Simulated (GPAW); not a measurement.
# K K-edge XANES of KCaCl3 (Cm)

What does one-electron theory with a core hole give for the K K edge of KCaCl3 (Cm)?

Method: X-ray absorption from dipole matrix elements to empty bands, plane-wave PAW LDA, in GPAW 26.7.0.

## (1) The starting structure

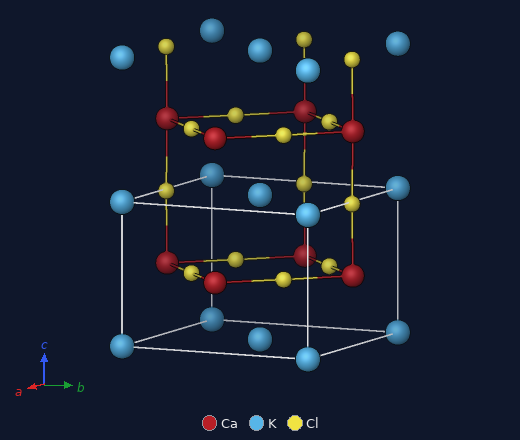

The starting structure, seen from a free direction (calcium red, potassium blue, chlorine yellow). 1×1×2 cells are drawn. This picture shows the conventional cell, with its axes. Some periodic images of atoms are drawn too.

Structure file:

```cif
data_structure
_symmetry_space_group_name_H-M 'P 1'
_symmetry_Int_Tables_number 1
_cell_length_a 5.4074
_cell_length_b 5.4074
_cell_length_c 5.4065
_cell_angle_alpha 90.004
_cell_angle_beta 90.004
_cell_angle_gamma 90.022
_cell_volume 158.08
loop_
_atom_site_label
_atom_site_type_symbol
_atom_site_fract_x
_atom_site_fract_y
_atom_site_fract_z
_atom_site_occupancy
Ca1 Ca 0.49789 0.49789 0.48521 1
K2 K 0.99805 0.99805 0.99999 1
Cl3 Cl 0.99942 0.49552 0.48278 1
Cl4 Cl 0.50729 0.50729 0.98514 1
Cl5 Cl 0.49552 0.99942 0.48278 1
```

## (2) The field without a hole

The ground state comes first: it tells whether the system has a gap, which decides how the excited electron is treated.

scf.py

```python
import numpy as np
from ase import Atoms
from ase.parallel import parprint, paropen
from gpaw import GPAW, PW, FermiDirac, Mixer, MixerDif, setup_paths
from gpaw.test import gen
setup_paths.insert(0, '.')
gen('K', name='nch1s', xcname='LDA', corehole=(1, 0, 0), write_xml=True)
from gpaw.mpi import world
world.barrier()

atoms = Atoms('CaKCl3',
    cell=[[3.822865, -3.824314, 0],
     [3.822865, 3.824314, 0],
     [-0.000528, 0, 5.406517]],
    scaled_positions=[[0.497894, 0.497894, 0.485213],
     [0.998047, 0.998047, 0.999985],
     [0.999421, 0.495523, 0.482776],
     [0.507289, 0.507289, 0.985141],
     [0.495523, 0.999421, 0.482776]],
    pbc=True)
atoms.calc = calc = GPAW(legacy_gpaw=True, mode=PW(430, force_complex_dtype=True), xc='LDA', setups={1: 'nch1s'},
    kpts={'size': (5, 5, 5), 'gamma': True}, occupations=FermiDirac(0.05),
    charge=0, mixer=Mixer(0.1, 5, 50), maxiter=150,
    convergence={'density': 0.0001, 'eigenstates': 1e-6}, txt='scf.txt')
energy = atoms.get_potential_energy() + calc.get_reference_energy()
ef = calc.get_fermi_level()
out = dict(energy=energy, fermi=ef, forces=atoms.get_forces().tolist())
parprint(f'all-electron energy {energy:.4f} eV, Fermi level {ef:.4f} eV')
ev = np.array([[calc.get_eigenvalues(k, s) for k in range(len(calc.get_ibz_k_points()))] for s in range(calc.get_number_of_spins())])
out['homo'], out['lumo'], out['counts'] = ev[ev < ef].max(), ev[ev > ef].min(), sorted(set((ev < ef).sum((0, 2)).tolist()))
out['filled'] = (ev[:, 0] < ef).sum(1).tolist()
import json
with paropen('out.json', 'w') as f:
    json.dump(out, f)
```

Command:

```sh
> OMP_NUM_THREADS=1 mpirun -n 4 gpaw python scf.py
```

Numbers of over 12 decimals in the logs are rounded to 6 here.

The log of the run:

```text
Input parameters:
  convergence: {density: 0.0001,
                eigenstates: 1e-06}
  kpts: {gamma: True,
         size: (5, 5, 5)}
  maxiter: 150
  mixer: {backend: pulay,
          beta: 0.1,
          method: separate,
          nmaxold: 5,
          weight: 50}
  mode: {ecut: 430.0,
         force_complex_dtype: True,
         name: pw}
  occupations: {fixmagmom: False,
                name: fermi-dirac,
                width: 0.05}
  setups: {1: nch1s}

Initialize ...

[... PAW data sets ...]

Reference energy: -72364.471740  # eV

Spin-paired calculation

[... convergence settings ...]
Symmetries present (total): 2
  [... symmetry matrices ...]

125 k-points: 5 x 5 x 5 Monkhorst-Pack grid
39 k-points in the irreducible part of the Brillouin zone
       k-points in crystal coordinates                weights
   0:     0.00000000    0.00000000    0.00000000          1/125
   1:     0.00000000    0.00000000    0.20000000          2/125
   2:     0.00000000    0.00000000    0.40000000          2/125
   3:     0.20000000   -0.20000000    0.00000000          2/125
   4:     0.20000000   -0.20000000    0.20000000          4/125
   5:     0.20000000   -0.20000000    0.40000000          4/125
   6:     0.20000000    0.00000000   -0.40000000          4/125
   7:     0.20000000    0.00000000   -0.20000000          4/125
   8:     0.20000000    0.00000000    0.00000000          4/125
   9:     0.20000000    0.00000000    0.20000000          4/125
          ...
  38:     0.40000000    0.40000000    0.40000000          2/125

Wave functions: Plane wave expansion
  Cutoff energy: 430.000 eV
  Number of coefficients (min, max): 3188, 3207
  Pulay-stress correction: 0.000000 eV/Ang^3 (de/decut=0.000000)
  Using FFTW library
  Wavefunction extrapolation:
    Improved wavefunction reuse through dual PAW basis

Occupation numbers: Fermi-Dirac:
  width: 0.0500  # eV

Eigensolver
   Davidson(niter=2)

Densities:
  Coarse grid: 27*27*27 grid
  Fine grid: 54*54*54 grid
  Total Charge: 0.000000

Density mixing:
  Method: separate
  Backend: pulay
  Linear mixing parameter: 0.1
  old densities: 5
  Width of damping distribution: 1.1
  Damping of long wavelength oscillations: 50

[... Hamiltonian set-up ...]
Number of atoms: 5
Number of atomic orbitals: 22
Number of bands in calculation: 22
Number of valence electrons: 40
Bands to converge: occupied

... initialized

Initializing position-dependent things.

Density initialized from atomic densities
Creating initial wave functions:
  22 bands from LCAO basis set

         Cl       K

              Cl
        Ca
            Cl

Atomic positions and initial magnetic moments

Positions:
   0 Ca     3.806507   -0.000000    2.623312    ( 0.0000,  0.0000,  0.0000)
   1 K      7.630270    0.000000    5.406436    ( 0.0000,  0.0000,  0.0000)
   2 Cl     5.714714   -1.927064    2.610137    ( 0.0000,  0.0000,  0.0000)
   3 Cl     3.878075   -0.000000    5.326182    ( 0.0000,  0.0000,  0.0000)
   4 Cl     5.714714    1.927064    2.610137    ( 0.0000,  0.0000,  0.0000)

Unit cell:
           periodic     x           y           z      points  spacing
  1. axis:    yes    3.822865   -3.824314    0.000000    27     0.2003
  2. axis:    yes    3.822865    3.824314    0.000000    27     0.2003
  3. axis:    yes   -0.000528    0.000000    5.406517    27     0.2002

  Lengths:   5.407372   5.407372   5.406517
  Angles:   90.003956  90.003956  90.021713

Effective grid spacing dv^(1/3) = 0.2003

iter:   1   -21.573757
iter:   2   -21.528390   -1.20  -1.26
iter:   3   -21.347411   -1.65  -1.36
iter:   4   -21.308281   -1.81  -1.54
iter:   5   -21.280791   -2.73  -1.79
iter:   6   -21.281717   -3.53  -2.56
iter:   7   -21.280382c  -3.46  -2.58
iter:   8   -21.279640c  -4.27  -2.80
iter:   9   -21.279685c  -5.13  -3.30
iter:  10   -21.279606c  -4.87  -3.21
iter:  11   -21.279589c  -6.03c -3.64
iter:  12   -21.279593c  -6.50c -4.21c

Converged after 12 iterations.

Dipole moment: (0.801616, 0.000000, 4.762551) |e|*Ang

Energy contributions relative to reference atoms: (reference = -72364.471740)

Kinetic:         +9.162440
Potential:       -8.979496
External:        +0.000000
XC:             -20.223342
Entropy (-ST):   -0.000000
Local:           -1.239195
SIC:             +0.000000
--------------------------
Free energy:    -21.279593
Extrapolated:   -21.279593

Showing only first 2 kpts
 Kpt  Band  Eigenvalues  Occupancy
  0    18     -0.59719    2.00000
  0    19     -0.59621    2.00000
  0    20      4.04242    0.00000
  0    21      7.24833    0.00000

  1    18     -0.64673    2.00000
  1    19     -0.64569    2.00000
  1    20      4.46154    0.00000
  1    21      6.24650    0.00000

Fermi level: 1.41986

Gap: 4.395 eV
Transition (v -> c):
  (s=0, k=38, n=19, [0.40, 0.40, 0.40]) -> (s=0, k=0, n=20, [0.00, 0.00, 0.00])
Direct/indirect transitions are different
Direct gap: 4.639 eV
Transition at: (s=0, k=0, n=19, [0.00, 0.00, 0.00])

Forces in eV/Ang:
  0 Ca    0.05029    0.00000    0.00945
  1 K    -0.01670    0.00000    0.03766
  2 Cl   -0.01087    0.01223   -0.02216
  3 Cl   -0.01143    0.00000   -0.00165
  4 Cl   -0.01087   -0.01223   -0.02216
Scalar-relativistic atomic LDA calculation for K (Potassium, Z=19)
Core hole in 1s state (1s occupation: 2.0)
600 radial gridpoints.
|------------------------------------------------|
|------------------------------------------------|
[... the atom generator's iteration count ...]

Energy contributions:
-------------------------
Kinetic:     +603.629459
XC:           -31.781403
Potential:  -1172.356607
-------------------------
Total:       -600.508551

state      eigenvalue         ekin         rmax
-----------------------------------------------
1s^2.0 :  -129.023652   173.465960        0.053
2s^2.0 :   -12.943555    28.374506        0.319
2p^6.0 :   -10.290743    27.445434        0.263
3s^2.0 :    -1.292727     5.171372        1.076
3p^6.0 :    -0.692304     4.089400        1.153
4s^1.0 :    -0.089213     0.396780        4.027
-----------------------------------------------
(units: Bohr and Hartree)

Generating PAW setup
Kinetic energy of the core from tauc = 570.654399
Cutoffs:
rc(s)=2.120
rc(p)=2.090
rc(d)=1.770
rc(vbar)=2.070
rc(comp)=2.090
rc(nct)=2.120

Kinetic energy of the core states: 568.353535
Charge: 0.0
Core electrons: 10.0
Valence electrons: 9.0
Pseudo-core charge: 0.000523
Shape function alpha=2.289
Pseudo-electron charge 7.262086
state    eigenvalue         norm
--------------------------------
3s(2) :    -1.292727     0.968078
4s(1) :    -0.089213     0.996153
3p(6) :    -0.692304     0.721542
*p    :     0.307696
*d    :     0.000000
--------------------------------

Diagonalizing with gridspacing h=0.050

state   all-electron     PAW
-------------------------------
3s:      -1.292727    -1.293301
3p:      -0.692304    -0.693571
*d:                    0.006385
*f:                    0.053587
-------------------------------
all-electron energy -72385.7513 eV, Fermi level 1.4199 eV
```

Run time: 8 s. Hardware: 4 MPI ranks of Intel Xeon 6975P-C (Granite Rapids), shared host; peak memory 0.21 GiB; 31 s of CPU time.

The mesh shows a gap of 4.40 eV, so the hole is first treated in a charged cell, without the excited electron.

## (3) Spectrum without a core hole, K atom 2

Without a hole the spectrum is the empty density of states of the right symmetry on the absorber, weighted by matrix elements. It needs only the small cell and serves as the baseline. The data set with a hole of occupation 0 only carries the core orbital.

The absorber has 7 Cl at 3.75 to 3.83 Å and 5 Cl at 3.88 to 3.89 Å (distorted cuboctahedral, site symmetry m).

xas.py

```python
import numpy as np
from ase import Atoms
from ase.parallel import parprint, paropen
from gpaw import GPAW, PW, FermiDirac, Mixer, MixerDif, setup_paths
from gpaw.test import gen
setup_paths.insert(0, '.')
gen('K', name='nch1s', xcname='LDA', corehole=(1, 0, 0), write_xml=True)
from gpaw.mpi import world
world.barrier()

atoms = Atoms('CaKCl3',
    cell=[[3.822865, -3.824314, 0],
     [3.822865, 3.824314, 0],
     [-0.000528, 0, 5.406517]],
    scaled_positions=[[0.497894, 0.497894, 0.485213],
     [0.998047, 0.998047, 0.999985],
     [0.999421, 0.495523, 0.482776],
     [0.507289, 0.507289, 0.985141],
     [0.495523, 0.999421, 0.482776]],
    pbc=True)
atoms.calc = calc = GPAW(legacy_gpaw=True, mode=PW(430, force_complex_dtype=True), xc='LDA', setups={1: 'nch1s'},
    kpts={'size': (5, 5, 5), 'gamma': True}, occupations=FermiDirac(0.02),
    charge=0, mixer=Mixer(0.1, 5, 50), maxiter=150,
    convergence={'density': 0.0001, 'eigenstates': 1e-6}, txt='scf.txt')
energy = atoms.get_potential_energy() + calc.get_reference_energy()
ef = calc.get_fermi_level()
out = dict(energy=energy, fermi=ef, forces=atoms.get_forces().tolist())
parprint(f'all-electron energy {energy:.4f} eV, Fermi level {ef:.4f} eV')
ev = np.array([[calc.get_eigenvalues(k, s) for k in range(len(calc.get_ibz_k_points()))] for s in range(calc.get_number_of_spins())])
out['homo'], out['lumo'], out['counts'] = ev[ev < ef].max(), ev[ev > ef].min(), sorted(set((ev < ef).sum((0, 2)).tolist()))
out['filled'] = (ev[:, 0] < ef).sum(1).tolist()

from ase.units import Ha
from gpaw.xas import dipole_matrix_elements
nb = int(calc.get_number_of_electrons() / 2) + 97
top, nb = nb, nb + 8 + nb // 12
nscf = calc.fixed_density(kpts={'size': (4, 4, 4), 'gamma': True}, nbands=nb,
    convergence={'bands': top, 'eigenstates': 5e-3}, maxiter=60, txt='nscf.txt')
cell = atoms.cell.array
ops = [cell.T @ U.T @ np.linalg.inv(cell.T) for U in nscf.wfs.kd.symmetry.op_scc]
filled = [20]  # bands filled in the ground state, by spin
E = np.arange(-25, 34, 0.1)
fwhm = np.interp(E, [4, 25], [0.9, 3.5])
Y, X, zero, highest = 0, 0, 1e9, 1e9
for spin in range(nscf.get_number_of_spins()):
    wfs = nscf.wfs
    mine = wfs.bd.get_slice()  # this rank's bands
    A = dipole_matrix_elements(wfs.setups[1])
    eps = np.zeros((wfs.kd.nibzkpts, nb))
    d = np.zeros((3, A.shape[1], wfs.kd.nibzkpts, nb), complex)
    for kpt in wfs.kpt_u:
        if kpt.s == spin and 1 in kpt.P_ani:
            eps[kpt.k, mine] = kpt.eps_n * Ha
            d[:, :, kpt.k, mine] = (kpt.weight * wfs.nspins / 2) ** 0.5 * np.inner(A, kpt.P_ani[1])
    world.sum(eps)
    world.sum(d)
    T = np.einsum('amkn,bmkn->abkn', d, d.conj()).real
    T = sum(np.einsum('ai,ijkn,bj->abkn', R, T, R) for R in ops) / len(ops)
    empty = np.ones_like(eps, bool) & (np.arange(nb) >= filled[spin])
    zero, highest = min(zero, eps[empty].min()), min(highest, eps[:, top - 1].min())
    lines = [(eps, T, empty)] if spin == 0 else lines + [(eps, T, empty)]
for eps, T, empty in lines:
    f = np.einsum('aakn->akn', T).reshape(3, -1)
    x = eps.ravel() - zero
    w = np.interp(x, E, fwhm) / 2.35482
    g = np.exp(-0.5 * ((E[:, None] - x) / w) ** 2) / (w * (2 * np.pi) ** 0.5)
    Y = Y + (f * empty.ravel()) @ g.T
    X = X + (f * ~empty.ravel()) @ g.T
out.update(E=E.round(2).tolist(), xas=Y.tolist(), xes=X.tolist(), zero=zero, valid=highest - zero, nk=len(eps), nb=nb)
for i in range(0, len(E), 10):
    parprint(f'{E[i]:7.2f}', *(f'{v:10.3e}' for v in Y[:, i]))
import json
with paropen('out.json', 'w') as f:
    json.dump(out, f)
```

Command:

```sh
> OMP_NUM_THREADS=1 mpirun -n 4 gpaw python xas.py
```

The log of the run:

```text
Input parameters:
  convergence: {density: 0.0001,
                eigenstates: 1e-06}
  kpts: {gamma: True,
         size: (5, 5, 5)}
  maxiter: 150
  mixer: {backend: pulay,
          beta: 0.1,
          method: separate,
          nmaxold: 5,
          weight: 50}
  mode: {ecut: 430.0,
         force_complex_dtype: True,
         name: pw}
  occupations: {fixmagmom: False,
                name: fermi-dirac,
[...]
*p    :     0.307696
*d    :     0.000000
--------------------------------

Diagonalizing with gridspacing h=0.050

state   all-electron     PAW
-------------------------------
3s:      -1.292727    -1.293301
3p:      -0.692304    -0.693571
*d:                    0.006385
*f:                    0.053587
-------------------------------
all-electron energy -72385.7513 eV, Fermi level 1.4199 eV
[...]
32.00  9.581e-07  9.498e-07  9.499e-07
  33.00  8.966e-07  8.874e-07  8.789e-07
[key lines of the parts left out:]
Converged after 12 iterations.
Dipole moment: (0.801616, 0.000000, 4.762551) |e|*Ang
Free energy:    -21.279593
Fermi level: 1.41986
```

Run time: 24 s. Hardware: 4 MPI ranks; peak memory 0.32 GiB; 95 s of CPU time.

The K K spectrum, K atom 2, no core hole (energy from the lowest empty level; intensity scaled to a mean of 1 over the first 20 eV):

```csv
E (eV),intensity
-2.0,0.00
-0.5,0.00
1.0,0.12
2.5,0.66
4.0,1.35
5.5,2.99
7.0,0.38
8.5,0.24
10.0,0.45
11.5,1.13
13.0,1.49
14.5,1.63
16.0,1.46
17.5,0.86
19.0,0.76
20.5,0.93
22.0,1.03
23.5,0.98
25.0,1.11
26.5,1.37
28.0,1.47
29.5,1.20
31.0,0.94
```

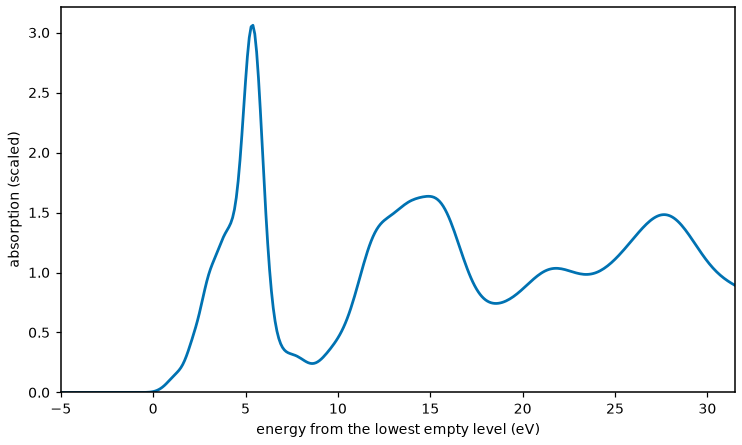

The K K edge, K atom 2, no core hole: main maxima at 5.4, 14.9 and 27.7 eV.

Main maxima below 30 eV (height): 5.4 eV (3.06), 14.9 eV (1.64) and 27.7 eV (1.48). A K edge sees empty p states on the absorber.

The same matrix elements for filled bands give the K K emission of K atom 2 (ground-state approximation; energy from the lowest empty level, largest value 1):

```csv
E (eV),emission
-24.0,0.00
-22.5,0.00
-21.0,0.00
-19.5,0.00
-18.0,0.00
-16.5,0.49
-15.0,0.03
-13.5,0.00
-12.0,0.00
-10.5,0.00
-9.0,0.00
-7.5,0.00
-6.0,0.00
-4.5,0.00
-3.0,0.00
-1.5,0.00
0.0,0.00
1.5,0.00
3.0,0.00
```

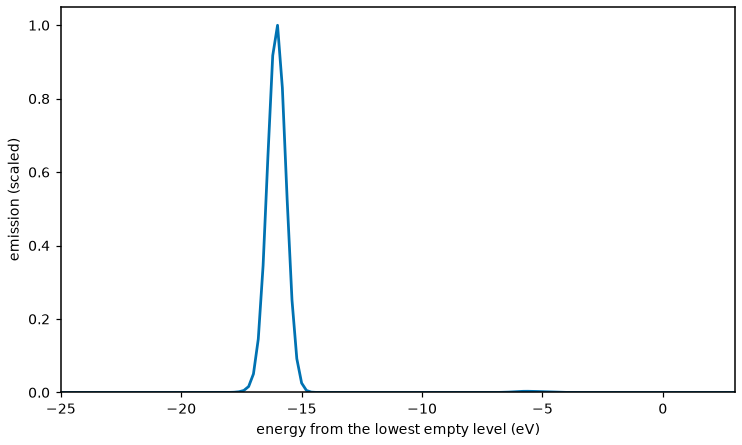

X-ray emission from the filled bands.

Emission maxima: -16.0 eV (1.00).

## (4) Cell without a hole, the energy reference

The photon energy needs a difference of total energies, so the cell and mesh of the coming hole run are first run without a hole.

Changes to scf.py since step 2:

```diff
@@ -11,13 +11,13 @@
 atoms = Atoms('CaKCl3',
-    cell=[[3.822865, -3.824314, 0],
-     [3.822865, 3.824314, 0],
-     [-0.000528, 0, 5.406517]],
-    scaled_positions=[[0.497894, 0.497894, 0.485213],
-     [0.998047, 0.998047, 0.999985],
-     [0.999421, 0.495523, 0.482776],
-     [0.507289, 0.507289, 0.985141],
-     [0.495523, 0.999421, 0.482776]],
+    cell=[[-0.000528, 0, 5.406517],
+     [3.822865, -3.824314, 0],
+     [3.822865, 3.824314, 0]],
+    scaled_positions=[[0.485213, 0.497894, 0.497894],
+     [0.999985, 0.998047, 0.998047],
+     [0.482776, 0.999421, 0.495523],
+     [0.985141, 0.507289, 0.507289],
+     [0.482776, 0.495523, 0.999421]],
     pbc=True)
 atoms.calc = calc = GPAW(legacy_gpaw=True, mode=PW(430, force_complex_dtype=True), xc='LDA', setups={1: 'nch1s'},
-    kpts={'size': (5, 5, 5), 'gamma': True}, occupations=FermiDirac(0.05),
+    kpts={'size': (4, 4, 4), 'gamma': True}, occupations=FermiDirac(0.02),
     charge=0, mixer=Mixer(0.1, 5, 50), maxiter=150,
```

Command:

```sh
> OMP_NUM_THREADS=1 mpirun -n 4 gpaw python scf.py
```

The log of the run:

```text
Input parameters:
  convergence: {density: 0.0001,
                eigenstates: 1e-06}
  kpts: {gamma: True,
         size: (4, 4, 4)}
  maxiter: 150
  mixer: {backend: pulay,
          beta: 0.1,
          method: separate,
          nmaxold: 5,
          weight: 50}
  mode: {ecut: 430.0,
         force_complex_dtype: True,
         name: pw}
  occupations: {fixmagmom: False,
                name: fermi-dirac,
[...]
3s(2) :    -1.292727     0.968078
4s(1) :    -0.089213     0.996153
3p(6) :    -0.692304     0.721542
*p    :     0.307696
*d    :     0.000000
--------------------------------

Diagonalizing with gridspacing h=0.050

state   all-electron     PAW
-------------------------------
3s:      -1.292727    -1.293301
3p:      -0.692304    -0.693571
*d:                    0.006385
*f:                    0.053587
-------------------------------
all-electron energy -72385.7514 eV, Fermi level 1.4451 eV
[key lines of the parts left out:]
Converged after 12 iterations.
Dipole moment: (0.801629, 0.000000, 4.762551) |e|*Ang
Free energy:    -21.279636
Fermi level: 1.44513
```

Run time: 6 s. Hardware: 4 MPI ranks; peak memory 0.2 GiB.

Reference energy: -72385.751 eV with the cores included.

[end of part 1 of 2]

[Banner, clock and machine lines of the logs are left out without a mark of their own.]

[Logs are printed without paths, hosts, clocks, repeated set-up lines and the standing remarks that a program may print on its own settings, such as how far it seeks lower states.]

[Hosts, paths, dates, database ids (printed as entryN), source tags and the programs' standing remarks are cut or masked in the printed files.]

[Lists of maxima count a maximum above −3 eV only where it reaches 4 % of the highest in the window and stands out from its surroundings by 2 % of it (1.5 % where it reaches 55 %); shoulders and weaker maxima are passed over, and of the rest the first, up to two pre-edge ones and the few strongest are named.]
